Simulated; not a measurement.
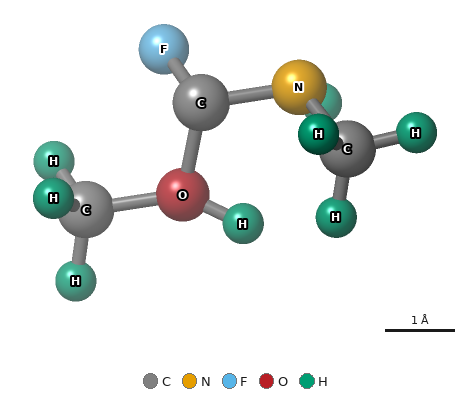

Figure 1. The starting structure (ball-and-stick view, seen at a tilt). Bond lengths as drawn: C–F 1.36 Å, C–H 1.04 to 1.13 Å, C–N 1.44 to 1.48 Å, C–O 1.44 to 1.45 Å, H–N 1.04 Å and H–O 0.99 Å.

Geometry relaxation of C3H8FNO (part 1 of 2)

System: C3H8FNO.
Method: RKS B3LYP-D4/def2-SVP.

It belongs to a series of runs on one base structure; here: end point B relaxed.

## Input file
```yaml
crystal:
  periodic: [false, false, false]
  atoms:
    - { symbol: C, position_ang: [-0.716, -1.9742, -0.242] }
    - { symbol: "N", position_ang: [-0.8883, -0.9445, 0.8043] }
    - { symbol: C, position_ang: [-0.5408, 0.3747, 0.3303] }
    - { symbol: F, position_ang: [-0.614, 1.2302, 1.3852] }
    - { symbol: O, position_ang: [0.87, 0.4001, -0.0039] }
    - { symbol: C, position_ang: [1.2717, 1.727, -0.3767] }
    - { symbol: H, position_ang: [-1.3907, -1.6845, -1.0947] }
    - { symbol: H, position_ang: [-1.0357, -2.8904, 0.1208] }
    - { symbol: H, position_ang: [0.2685, -2.0102, -0.5727] }
    - { symbol: H, position_ang: [-0.2246, -1.1588, 1.5724] }
    - { symbol: H, position_ang: [1.03892, -0.56852, -0.1194] }
    - { symbol: H, position_ang: [2.3479, 1.6816, -0.6372] }
    - { symbol: H, position_ang: [1.1104, 2.4437, 0.4373] }
    - { symbol: H, position_ang: [0.6714, 2.0631, -1.225] }
basis:
  gaussian: { orbitals: def2-SVP }
hamiltonian:
  xc: b3lyp
  dispersion: d4
relax:
  f_tol: 0.02
  max_steps: 50
```

Run on 2 threads of Intel Xeon (Granite Rapids), 16 GiB of memory available, shared host.

Run as:
```bash
dft run input.yaml --threads 2 --pin off --max-ram 3072MiB --backend cpu --events-out ev --progress --plain --runs-dir out
```

## Log
```
The last accepted step is kept in [file] (removed where the run ends without a failure and the disk answers)
Engine: dft, x86_64-unknown-linux-gnu
Functional definition: B3LYP
  parameter a0 = 0.2
  parameter ax = 0.72
  parameter ac = 0.81
  exchange = (1 - a0 - ax)*slater_x + ax*b88_x + a0*exact_x
  correlation = (1 - ac)*vwn_rpa_c + ac*lyp_c
1388 factors; integrals over basis functions are off by at most 3.4e-4 eV
mean field evaluation 1: about -9474.9486 eV, gradient 5.9e1 eV
mean field evaluation 2: about -9470.1380 eV, gradient 7.3e1 eV
mean field evaluation 4: about -9482.7142 eV, gradient 4.0e0 eV
mean field evaluation 8: about -9482.7887 eV, gradient 5.1e-2 eV
mean field evaluation 16: about -9482.7887 eV, gradient 2.5e-5 eV
mean field -9482.78866727 eV, -348.4860558570 hartree, gradient 2.6e-5 eV, S^2 0.000000; 0 other end points of the search recorded, 0 dependent functions left out
the calculation of the forces begins
reference -9482.78891017 eV, -348.4860647837 hartree; 25, 25 occupied and 99, 99 virtual orbitals, 1388 factors
relax step   1: F+E_penalty+E_count = -9483.17474444 eV  Δ(F+E_penalty+E_count) = +0.000e0 eV  max|allowed force component| = 5.470e0 eV/Å  Δτ_max = 0.0000 Å  (28 SCF iters, accepted)
these checks for a lower state are left out or cut short: starts, cluster_reference, orbital_swaps, neighbouring_geometries, increment
1388 factors; integrals over basis functions are off by at most 3.3e-4 eV
mean field -9483.78833640 eV, -348.5227930201 hartree, gradient 1.2e-5 eV, S^2 0.000000; 0 other end points of the search recorded, 0 dependent functions left out
[... from here on the field's lines of each further geometry are left out, up to the last ...]
relax step   2: F+E_penalty+E_count = -9484.17045069 eV  Δ(F+E_penalty+E_count) = -9.957e-1 eV  max|allowed force component| = 2.660e0 eV/Å  Δτ_max = 0.1750 Å  (30 SCF iters, accepted)
relax step   3: F+E_penalty+E_count = -9484.74889293 eV  Δ(F+E_penalty+E_count) = -5.784e-1 eV  max|allowed force component| = 1.837e0 eV/Å  Δτ_max = 0.1998 Å  (29 SCF iters, accepted)
relax step   4: F+E_penalty+E_count = -9485.35692854 eV  Δ(F+E_penalty+E_count) = -6.080e-1 eV  max|allowed force component| = 1.975e0 eV/Å  Δτ_max = 0.1950 Å  (34 SCF iters, accepted)
relax step   5: F+E_penalty+E_count = -9485.93995002 eV  Δ(F+E_penalty+E_count) = -5.830e-1 eV  max|allowed force component| = 1.164e0 eV/Å  Δτ_max = 0.1946 Å  (34 SCF iters, accepted)
relax step   6: F+E_penalty+E_count = -9486.20814886 eV  Δ(F+E_penalty+E_count) = -2.682e-1 eV  max|allowed force component| = 1.527e0 eV/Å  Δτ_max = 0.1949 Å  (30 SCF iters, accepted)
relax step   7: F+E_penalty+E_count = -9486.29297973 eV  Δ(F+E_penalty+E_count) = -8.483e-2 eV  max|allowed force component| = 1.636e0 eV/Å  Δτ_max = 0.1947 Å  (30 SCF iters, accepted)
relax step   8: F+E_penalty+E_count = -9486.36925836 eV  Δ(F+E_penalty+E_count) = -7.628e-2 eV  max|allowed force component| = 5.507e-1 eV/Å  Δτ_max = 0.2000 Å  (29 SCF iters, accepted)
relax step   9: F+E_penalty+E_count = -9486.38525725 eV  Δ(F+E_penalty+E_count) = -1.600e-2 eV  max|allowed force component| = 5.038e-1 eV/Å  Δτ_max = 0.0819 Å  (30 SCF iters, accepted)
relax step  10: F+E_penalty+E_count = -9486.40852265 eV  Δ(F+E_penalty+E_count) = -2.327e-2 eV  max|allowed force component| = 3.876e-1 eV/Å  Δτ_max = 0.1214 Å  (30 SCF iters, accepted)
relax step  11: F+E_penalty+E_count = -9486.43626089 eV  Δ(F+E_penalty+E_count) = -2.774e-2 eV  max|allowed force component| = 4.965e-1 eV/Å  Δτ_max = 0.1992 Å  (30 SCF iters, accepted)
relax step  12: F+E_penalty+E_count = -9486.46225262 eV  Δ(F+E_penalty+E_count) = -2.599e-2 eV  max|allowed force component| = 6.021e-1 eV/Å  Δτ_max = 0.1946 Å  (29 SCF iters, accepted)
relax step  13: F+E_penalty+E_count = -9486.49168413 eV  Δ(F+E_penalty+E_count) = -2.943e-2 eV  max|allowed force component| = 6.259e-1 eV/Å  Δτ_max = 0.1946 Å  (30 SCF iters, accepted)
relax step  14: F+E_penalty+E_count = -9486.52687524 eV  Δ(F+E_penalty+E_count) = -3.519e-2 eV  max|allowed force component| = 5.618e-1 eV/Å  Δτ_max = 0.1941 Å  (29 SCF iters, accepted)
relax step  15: F+E_penalty+E_count = -9486.55930186 eV  Δ(F+E_penalty+E_count) = -3.243e-2 eV  max|allowed force component| = 5.807e-1 eV/Å  Δτ_max = 0.1941 Å  (31 SCF iters, accepted)
relax step  16: F+E_penalty+E_count = -9486.58990302 eV  Δ(F+E_penalty+E_count) = -3.060e-2 eV  max|allowed force component| = 6.428e-1 eV/Å  Δτ_max = 0.1947 Å  (30 SCF iters, accepted)
relax step  17: F+E_penalty+E_count = -9486.61192557 eV  Δ(F+E_penalty+E_count) = -2.202e-2 eV  max|allowed force component| = 3.873e-1 eV/Å  Δτ_max = 0.1551 Å  (30 SCF iters, accepted)
relax step  18: F+E_penalty+E_count = -9486.63429844 eV  Δ(F+E_penalty+E_count) = -2.237e-2 eV  max|allowed force component| = 2.168e-1 eV/Å  Δτ_max = 0.1475 Å  (29 SCF iters, accepted)
relax step  19: F+E_penalty+E_count = -9486.64535690 eV  Δ(F+E_penalty+E_count) = -1.106e-2 eV  max|allowed force component| = 2.424e-1 eV/Å  Δτ_max = 0.1565 Å  (29 SCF iters, accepted)
relax step  20: F+E_penalty+E_count = -9486.65452515 eV  Δ(F+E_penalty+E_count) = -9.168e-3 eV  max|allowed force component| = 2.232e-1 eV/Å  Δτ_max = 0.1343 Å  (30 SCF iters, accepted)
relax step  21: F+E_penalty+E_count = -9486.66126525 eV  Δ(F+E_penalty+E_count) = -6.740e-3 eV  max|allowed force component| = 1.838e-1 eV/Å  Δτ_max = 0.1233 Å  (30 SCF iters, accepted)
relax step  22: F+E_penalty+E_count = -9486.66586230 eV  Δ(F+E_penalty+E_count) = -4.597e-3 eV  max|allowed force component| = 1.999e-1 eV/Å  Δτ_max = 0.1271 Å  (30 SCF iters, accepted)
relax step  23: F+E_penalty+E_count = -9486.66940171 eV  Δ(F+E_penalty+E_count) = -3.539e-3 eV  max|allowed force component| = 1.727e-1 eV/Å  Δτ_max = 0.1122 Å  (30 SCF iters, accepted)
relax step  24: F+E_penalty+E_count = -9486.67219576 eV  Δ(F+E_penalty+E_count) = -2.794e-3 eV  max|allowed force component| = 9.233e-2 eV/Å  Δτ_max = 0.0716 Å  (30 SCF iters, accepted)
relax step  25: F+E_penalty+E_count = -9486.67410804 eV  Δ(F+E_penalty+E_count) = -1.912e-3 eV  max|allowed force component| = 7.574e-2 eV/Å  Δτ_max = 0.0729 Å  (30 SCF iters, accepted)
relax step  26: F+E_penalty+E_count = -9486.67501959 eV  Δ(F+E_penalty+E_count) = -9.115e-4 eV  max|allowed force component| = 1.434e-1 eV/Å  Δτ_max = 0.1191 Å  (30 SCF iters, accepted)
relax step  27: F+E_penalty+E_count = -9486.67621973 eV  Δ(F+E_penalty+E_count) = -1.200e-3 eV  max|allowed force component| = 4.044e-2 eV/Å  Δτ_max = 0.0210 Å  (30 SCF iters, accepted)
relax step  28: F+E_penalty+E_count = -9486.67685617 eV  Δ(F+E_penalty+E_count) = -6.364e-4 eV  max|allowed force component| = 2.924e-2 eV/Å  Δτ_max = 0.0454 Å  (28 SCF iters, accepted)
relax step  29: F+E_penalty+E_count = -9486.67694432 eV  Δ(F+E_penalty+E_count) = -8.816e-5 eV  max|allowed force component| = 1.606e-1 eV/Å  Δτ_max = 0.1058 Å  (29 SCF iters, accepted)
relax step  30: F+E_penalty+E_count = -9486.67765414 eV  Δ(F+E_penalty+E_count) = -7.098e-4 eV  max|allowed force component| = 3.977e-2 eV/Å  Δτ_max = 0.0201 Å  (30 SCF iters, accepted)
relax step  31: F+E_penalty+E_count = -9486.67787358 eV  Δ(F+E_penalty+E_count) = -2.194e-4 eV  max|allowed force component| = 1.615e-2 eV/Å  Δτ_max = 0.0308 Å  (30 SCF iters, accepted)
relax step  32: F+E_penalty+E_count = -9486.67801049 eV  Δ(F+E_penalty+E_count) = -1.369e-4 eV  max|allowed force component| = 4.219e-2 eV/Å  Δτ_max = 0.0563 Å  (29 SCF iters, accepted)
relax step  33: F+E_penalty+E_count = -9486.67807757 eV  Δ(F+E_penalty+E_count) = -6.708e-5 eV  max|allowed force component| = 2.286e-2 eV/Å  Δτ_max = 0.0087 Å  (25 SCF iters, accepted)
the calculation of the forces begins
reference -9486.36675247 eV, -348.6175480629 hartree; 25, 25 occupied and 99, 99 virtual orbitals, 1379 factors
relax step  34: F+E_penalty+E_count = -9486.67810775 eV  Δ(F+E_penalty+E_count) = -3.018e-5 eV  max|allowed force component| = 7.286e-3 eV/Å  Δτ_max = 0.0146 Å  (31 SCF iters, accepted)
1379 factors; integrals over basis functions are off by at most 6.9e-4 eV
mean field evaluation 256: about -9486.2775 eV, gradient 3.2e0 eV
```

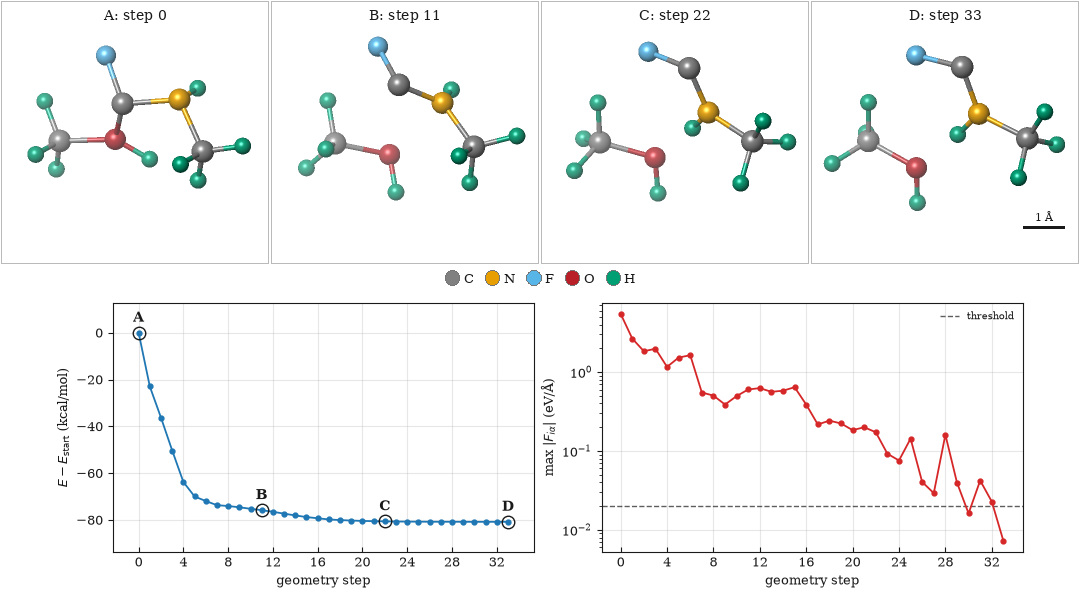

Figure 2. Frames of the relaxation (ball-and-stick view, seen at a tilt) above the curves, on which the letters mark them (the first geometry is step 0 here and step 1 in the log).

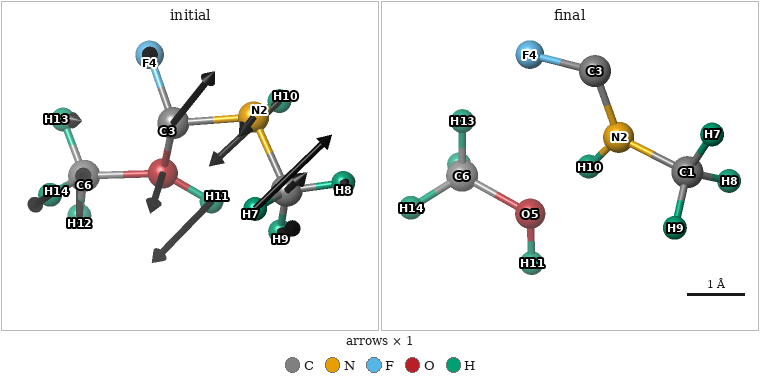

Figure 3. Before (left) and after (right) the relaxation, at one scale (ball-and-stick view, seen at a tilt). The black arrows give the displacements, at true length. After 33 geometry steps the energy has fallen by 80.8 kcal/mol. Largest force component: 5.5 eV/Å at the start, 0.0073 eV/Å at the end. H7 moves most after the best rigid fit: 1.89 Å. Largest moves by element: H 1.89 Å, C 1.48 Å, O 0.88 Å, F 0.71 Å, N 0.47 Å. Among the contacts that change: C3–O5 1.450 → 3.718 Å, N2–C3 1.444 → 1.314 Å, C1–H8 1.036 → 1.102 Å, C1–N2 1.478 → 1.449 Å. Bonds break: C3–O5 (1.45 → 3.72 Å). Among the angles that change: C6–O5–H11 145.7° → 109.6°, C3–N2–H10 106.1° → 121.2°, C1–N2–H10 107.8° → 117.4°. (Atoms are counted from 1 in the order of the input.)

The B3LYP-D4/def2-SVP relaxation behind this (14 atoms in its input) took 80 s (wall time) on 2 threads of Intel Xeon 6975P-C (Granite Rapids). The machine was shared, so the time is rough. The program was a development build.
